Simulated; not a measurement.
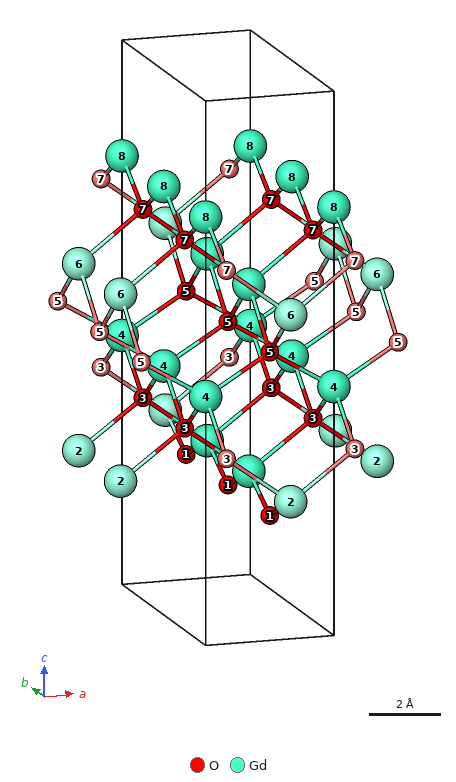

The structure as given in the input (ball-and-stick view of the 1 × 2 repeat of the cell, with the vacuum cut short, seen slightly off an axis; neighbours outside the cell are drawn fainter; atoms are numbered from 1 in the order of the input). An atom can appear more than once, as a periodic image. Near neighbours in the periodic cell (some may lie outside the picture): O has 2 Gd at 2.08 Å; Gd has 4 O at 2.08 to 2.44 Å; O has 4 Gd at 2.21 to 2.44 Å; Gd has 2 O at 2.21 Å.

## Run report: GdO, band-structure calculation (part 1 of 2)

The run: band-structure calculation of GdO (slab, 8 atoms in the cell). Method and program: DFT PBE, scalar-relativistic, plane waves, PAW, spin-polarised.

It belongs to a series of runs on one base structure; here: bands of the relaxed slab. Figures and captions count atoms from 1; the log counts them from 0 in places.

## Input
```yaml
crystal:
  lattice:
    - [3.8097820621, 0.0, 0.0]
    - [0.0, 3.8097820621, 0.0]
    - [0.0, 0.0, 24.4287295582]
  atoms:
    - { symbol: O, position: [0.5, 0.0, 0.3248822108] }
    - { symbol: Gd, position: [0.5, 0.5, 0.3594453878], spin: 7.32 }
    - { symbol: O, position: [0.0, 0.5, 0.4163896846] }
    - { symbol: Gd, position: [0.0, 0.0, 0.4722915223], spin: 7.37 }
    - { symbol: O, position: [0.5, 0.0, 0.5190585352] }
    - { symbol: Gd, position: [0.5, 0.5, 0.581759525], spin: 7.58 }
    - { symbol: O, position: [0.0, 0.5, 0.6403543351] }
    - { symbol: Gd, position: [0.0, 0.0, 0.6858187992], spin: 7.44 }
basis:
  ecutwfc: 420
kpoints:
  mp_grid: { grid: [9, 9, 1] }
  band_path:
    path: [[0.5, 0, 0], [0, 0, 0], [0.5, 0.5, 0], [0.5, 0, 0]]
    npoints: 12
hamiltonian:
  xc: pbe
scf:
  occupations: { method: gaussian, width: 0.1 }
  lower_state_search: "off"
  n_extra_bands: 42
output:
  forces: true
  eigenvalues: true
  hubbard: { sites: [{ species: Gd, l: f }] }
  populations: true
  fatbands: true
magnetization:
  spin_polarized: true
efield:
  axis: 3
  dipole_correction: true
  ramp_width: 0.04
checkpoint:
  read: start.run
  write: ck
  compress: false
  write_wavefunctions: false
  write_every: 100000
```

Hardware: 2 threads of Intel Xeon (Granite Rapids), 16 GiB of memory available, shared host.

Command:
```bash
dft run input.yaml --threads 2 --pin off --max-ram 5632MiB --backend cpu --events-out ev --progress --plain --runs-dir out
```

## The program's output
```
Warning: checkpoint.read: spin seed differs: saved 01e97ab45b75…, current ea0dfa63f642…; the loaded state replaces the seed-built initial guess (but the starting_ns of a DFT+U solve that opens without the state's occupation matrices), so the run may converge into the producing seed's basin, or, where the symmetry group that follows from this deck's starting moments and starting_ns does not hold the saved magnetisation, lose that magnetisation at its first build. Where atoms have moved since the state was saved, this difference can also decide whether moments are moved with them. A self-consistent run of this deck without the state starts from its starting moments and, under a DFT+U term, its starting_ns
Gd: projections on atomic orbitals take those of the free atom [Kr 4d10] 4f7 5s2 5p6 5d1 6s2, of charge +0.00 (hamiltonian.pseudopotentials.projection_atoms); the dataset's partial waves leave at most 2.5e-4 of an orbital's norm unspanned inside its sphere
scf.n_extra_bands = 42 over 48 filled bands (N_el = 96.0): the run solves 90 bands
Engine: dft, x86_64-unknown-linux-gnu
Pseudopotentials: kind: paw
Pseudopotential: O, paw, valence charge 6, recommended cutoff 420 eV (normal), O.paw
Pseudopotential: Gd, paw, valence charge 18, recommended cutoff 420 eV (normal), Gd.paw
Functional definition: PBE
  parameter kappa = 0.804
  parameter beta = 0.06672455060314922
  exchange = pbe_x(kappa = kappa, mu = beta*pi^2/3)
  correlation = pbe_c(beta = beta)
Crystal: 8 atoms, lattice volume = 354.569 Å³
Basis set: ecut = 420 eV, 6945 PW (Γ), exchange–correlation on 54×54×360 points (8 copies of the dense FFT grid, shifted against one another)
Bands: 90, of which v1, the nominal top of the filled ones, is band 48 counted from 1 (47 counted from 0)
Symmetry: 4 space group operations
k-points: 25 of 81
Non-local potential: O, projectors of the file, l = 0: 2, l = 1: 2, l = 2: 1
Non-local potential: Gd, projectors of the file, l = 0: 3, l = 1: 2, l = 2: 2, l = 3: 3
PAW form: soft (Blöchl's): semilocal exchange-correlation on the pseudo side does not see the compensation charge
PAW one-centre angular grid: O, 110 points (default); XC on 64 Gauss nodes
PAW one-centre angular grid: Gd, 590 points (default); XC on 64 Gauss nodes
Initial density: read from a saved state, or passed on in memory by an earlier SCF of this step, an earlier step, the calling program or the single point that the run made first
Starting moments: Σ|m| = 29.71 μB on 4 of 8 sites; this step starts from the density that it was given
Initial wavefunctions: pseudopotential atomic-orbital guess
Functional: x = pbe(κ = 0.804, μ = 0.2195149727645171), c = pbe(β = 0.06672455060314922)
iter 1 solved again at ethr=4.05e-7 eV; its pass at ethr=3.10e-3 eV (dr2=3.89e-4 eV) is discarded
SCF iter   1: F=—  HF=-39608.688840 eV  |F-HF|=—  |Δ(HF+E_count)|=         —  Δρ=2.90e-6 (↑1.47e-6 ↓2.90e-6)  dr2=5.72e-8  dr2_m=5.52e-9  M=29.557 μB ∫|m|=29.647 μB  β_m=1.20  ethr=4.05e-7  p=0.082 e·Å  D=4.17e-2 V/Å  ΔV_dip=-1.02 eV  dr2_dipole=4.93e-9  V_vac-E_F(+/−)=3.26/4.28 eV  ⟨swp⟩=3.8  Hψ=32242  notcnv=0
efield: sawtooth ramp at fractional position 0.9800 (handed on by an earlier solve), width 0.0400; the density the first Hamiltonian is built on has a dipole p = 0.082 e·Å; the dipole correction subtracts the counter field D = 4.17e-2 V/Å, which shifts the + side's vacuum level by -1.02 eV against the − side's; the planar-averaged density in the ramp window peaks in size at 6.2e-6 e/Å³
eigensolver tolerance schedule: the retry pair's looser diagonalisation over-reported the residual by 6795.54 of it (diagonalisation noise at 7.91 of the residual, at the tolerance the schedule requests for it); recorded, not acted on — ethr = c·dr2/N_el stays at c = 1.0e-1
preconditioner: auto → LDOS  [metal: Δε(μ)=0.015 eV  Ē_g=13.655 eV  σ=0.100 eV  W_gap=0.08  n_scr=60 (ndim 8)  ℏωp=18.5 eV  f_vac=0.517  D(μ)=6.29/eV (n_scr^D=32)]
spin=Collinear: LDOS preconditioning applied to the charge; magnetization (m = ρ↑ − ρ↓) channel mixes plain (no charge-response kernel on spin).
SCF iter   2: F=—  HF=-39608.688598 eV  |F-HF|=—  |Δ(HF+E_count)|=   2.42e-4  Δρ=1.50e-6 (↑1.08e-6 ↓1.50e-6)  dr2=1.83e-8  dr2_m=2.00e-9  M=29.557 μB ∫|m|=29.647 μB  β_m=0.28  ethr=5.96e-11  p=0.082 e·Å  D=4.17e-2 V/Å  ΔV_dip=-1.02 eV  dr2_dipole=2.82e-9  V_vac-E_F(+/−)=3.26/4.28 eV  ⟨swp⟩=12.9  Hψ=23606  notcnv=0
density mixer auto → msr1: a metal under ldos (density of states about μ 2.69 of a free-electron gas's, 60 screened modes)
SCF iter   3: F=-39608.688598 eV  HF=-39608.688598 eV  |F-HF|=7.91e-9  |Δ(HF+E_count)|=   2.30e-9  Δρ=9.66e-7 (↑7.03e-7 ↓9.66e-7)  dr2=9.68e-9  dr2_m=1.19e-9  M=29.557 μB ∫|m|=29.647 μB  ethr=1.91e-11  p=0.082 e·Å  D=4.17e-2 V/Å  ΔV_dip=-1.02 eV  dr2_dipole=2.28e-9  V_vac-E_F(+/−)=3.26/4.28 eV  ⟨swp⟩=2.0  Hψ=10577  notcnv=0
SCF 1 converged in 3 iterations: F = -39608.688598 eV  dr2 = 9.68e-9
  greatest PAW one-centre occupation: 0.999 electrons in one spin orbital (limit 2), on the Gd atom at site 7 (counted from 0), in its partial waves of l = 0
NSCF: frozen V_eff on 37 k-points
efield: sawtooth ramp at fractional position 0.9800 (kept from the solve that this one continues, or follows in the run), width 0.0400; the density the first Hamiltonian is built on has a dipole p = 0.082 e·Å; the dipole correction subtracts the counter field D = 4.17e-2 V/Å, which shifts the + side's vacuum level by -1.02 eV against the − side's; the planar-averaged density in the ramp window peaks in size at 6.2e-6 e/Å³
SCF converged after 3 iterations
Magnetization: 29.5569 μB (62.7785 up, 33.2215 down)
Absolute magnetization: 29.6487 μB (∫|ρ↑−ρ↓|, with the PAW one-centre terms)
Spin contamination: 0.0829 ħ² per cell (⟨S²⟩ above its minimum at these occupations)
Per-site moments (μB) at R_I (Å): [(0.003484633857172454, 0.8594970401556606), (6.651508936784551, 0.8594970401556606), (-0.013102073716961683, 0.9668266924194957), (6.700157182132051, 0.9162535709692492), (0.0046879744289901, 0.9162535709692492), (6.886763512586161, 0.9828851531066946), (-0.0001558990157819103, 0.9095722321602767), (6.761528589378326, 0.9095722321602767)]
Free energy (F): -39608.688598 eV
Harris-Foulkes:  -39608.688598 eV  (|F-HF|=7.91e-9)
Internal energy: -39608.657172 eV  (E = F + TS)
E sigma→0 (E₀):  -39608.672885 eV
Entropy (-TS):   -0.031426 eV (-3.928 meV/atom)
Fermi energy:    3.408141 eV
Dipole field:    D = 0.041673 V/Å  (p = 0.081658 e·Å, saw-weighted, corrected)
Work function:   Φ+ = 3.2620 eV   Φ− = 4.2801 eV
Levels:          The Fermi level and band energies are counted from a zero that moves with the ramp; work functions are not
--- Per-component energies (eV) ---
  E_band       = -942.815024
  E_kinetic    = 2310.068040
  E_local      = -86544.637079  (includes V_loc(G=0)·N_el)
  E_nonlocal   = 1360.825235
  E_hartree    = 41943.187656
  E_xc         = -1228.448475
  E_vxc        = -1388.498988  (∫ρ·V_xc dr)
  E_paw        = -26435.593281  (= ΣΔE_a)
  E_vpaw       = -565.749788  (= ΣTr[D̂ρ^β])
  E_aug_tail   = 0.009675  (compensation charges beyond the density's cutoff)
  E_efield     = 0.001701  (sawtooth field / dipole correction)
  E_vefield    = -1.209867  (∫n·V_field dr)
  E_ewald      = 28985.929354
  E_smearing   = -0.031426  (= −TS)
  E_closure    = 0.000000  (closes the sum)
  Σ components = -39608.688598   (vs F -39608.688598, Δ=0.00e0)
--- Forces (eV/Å), atoms counted from 1 ---
  atom   1  O      0.00000000     0.00000000    -0.00056028
  atom   2  Gd     0.00000000     0.00000000     0.00284129
  atom   3  O      0.00000000     0.00000000    -0.00222683
  atom   4  Gd     0.00000000     0.00000000    -0.00007705
  atom   5  O      0.00000000     0.00000000    -0.00104095
  atom   6  Gd     0.00000000     0.00000000     0.00237569
  atom   7  O      0.00000000     0.00000000     0.00079271
  atom   8  Gd     0.00000000     0.00000000    -0.00210371
  max |Σ_I F_I| component: 8.60e-7 eV/Å
--- Band table (eV; the first three rows and the last of 50) ---
  k-point 0 ↑: bands = ["-42.1830", "-42.0929", "-41.9514", "-41.5076", "-20.3337", "-20.0543", "-19.6479", "-19.6008", "-19.5911", "-19.4961", "-19.4774", "-19.4183", "-19.3764", "-19.3279", "-19.0006", "-18.9872", "-15.9159", "-15.5831", "-15.1977", "-14.0546", "-3.1918", "-2.8467", "-2.6321", "-2.4446", "-2.4216", "-2.2408", "-2.2093", "-1.8693", "-1.7900", "-1.5328", "-1.4998", "-1.4651", "-1.4210", "-1.3991", "-1.3895", "-1.3860", "-1.3710", "-1.3566", "-1.3167", "-1.3020", "-1.2772", "-1.1686", "-1.1591", "-1.1459", "-1.1351", "-1.1090", "-1.0639", "-1.0290", "-1.0152", "-0.9329", "-0.9049", "-0.8841", "-0.8670", "-0.8239", "-0.7978", "-0.6389", "-0.6325", "-0.5310", "0.2365", "0.6905", "1.0736", "2.2555", "3.0677", "3.1880", "3.9831", "4.2979", "5.1977", "5.8419", "6.0619", "6.0865", "6.3817", "6.6016", "6.8943", "7.1826", "7.2693", "7.5587", "7.5873", "7.7538", "7.9135", "8.0694", "8.1710", "8.3360", "8.4508", "8.7759", "9.0553", "9.3061", "9.7017", "9.9593", "10.5438", "12.1232"]
```

Cost: the run behind this (8 atoms in its input, 3 SCF iterations) needed 1.7 min of wall time on 2 threads of Intel Xeon 6975P-C (Granite Rapids). The machine was shared, so the time is rough. The program was a development build.
